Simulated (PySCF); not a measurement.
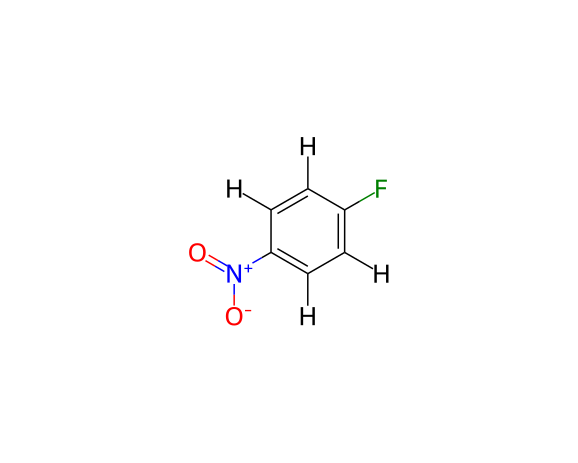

Skeletal drawing of a molecule.

Question: Write the SMILES.

Answer: O=[N+]([O-])c1ccc(F)cc1

Question: Give the formula, hydrogens included.

Answer: C6H4FNO2.

Question: An optimisation with PBE0-D3(BJ)/def2-TZVP gave a structure of which point group?

Answer: C2v. Other conformers may differ.

The parts below concern this one geometry. Atoms keep their numbers from picture to picture. The computed structure is the end point of a PBE0-D3(BJ)/def2-TZVP optimisation. No frequency run is at hand to confirm it as a minimum.

Electronic properties

No frequency run is at hand to confirm it as a minimum. Method: ωB97X-D/pcSseg-2, gas phase (PySCF 2.14.0).

Predict the main results.

- dipole moment: 3.24 D
- HOMO energy (Kohn–Sham orbital): −9.92 eV
- LUMO energy (Kohn–Sham orbital): −0.86 eV
- HOMO–LUMO gap: 9.06 eV

NMR shielding

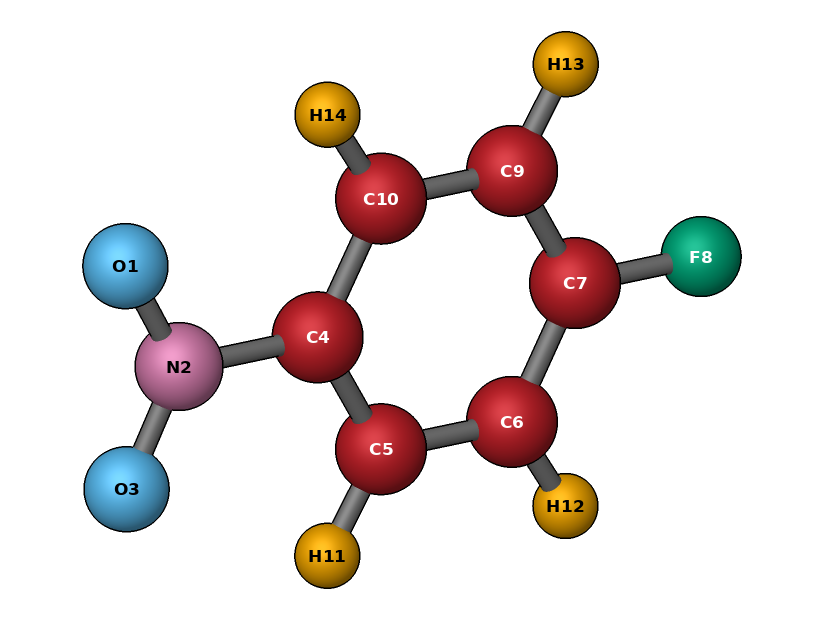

No frequency run is at hand to confirm it as a minimum. Properties computed with GIAO PBE0/pcSseg-2 NMR shielding, non-relativistic, gas phase (PySCF 2.14.0). Principal shieldings σ11 ≤ σ22 ≤ σ33, span Ω = σ33 − σ11, skew κ = 3(σiso − σ22)/Ω.

Give the shielding tensors of the O atoms.

```
  atom     σ11     σ22    σ33    σiso      Ω     κ
O1, O3  −632.3  −422.1  198.2  −285.4  830.4  0.49
```

Shieldings and span in ppm.

Ring current

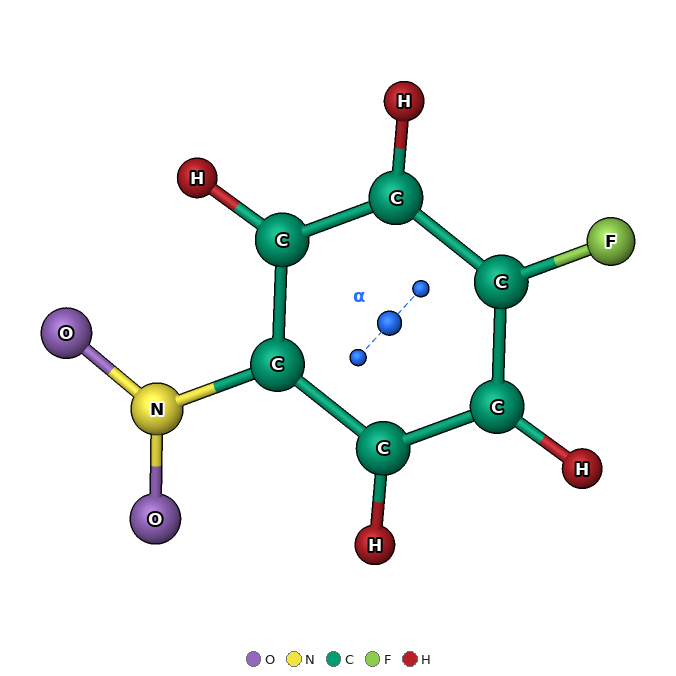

The small points mark where nucleus-independent chemical shifts (NICS) were computed: at the centre of each lettered ring and 1 Å above and below it. No frequency run is at hand to confirm it as a minimum. Properties computed with GIAO ωB97X-D/pcSseg-2 NMR shielding, non-relativistic, IEF-PCM chloroform (PySCF 2.14.0).

Give NICS(0), NICS(1) and the out-of-plane component NICS(1)zz for each ring (means of the two sides).

| ring | members | NICS(0) | NICS(1) | NICS(1)zz |
| --- | --- | --- | --- | --- |
| α | C6 | −10.4 | −9.9 | −26.5 |

Values in ppm.

Question: What do the values say about the ring currents?

Answer: Ring α: diatropic, as in an aromatic ring. NICS is one index among several.

Wall times with 14 atoms in the input: PBE0/pcSseg-2 NMR shielding, 36 s; wB97X-D/pcSseg-2 NMR shielding (2 runs), 43 to 47 s each; PBE0-D3(BJ)/def2-TZVP geometry optimisation, 3.8 min. They ran on 2 threads of AMD EPYC 9R45. Each time covers all that its run computed. The hosts were shared with other jobs.
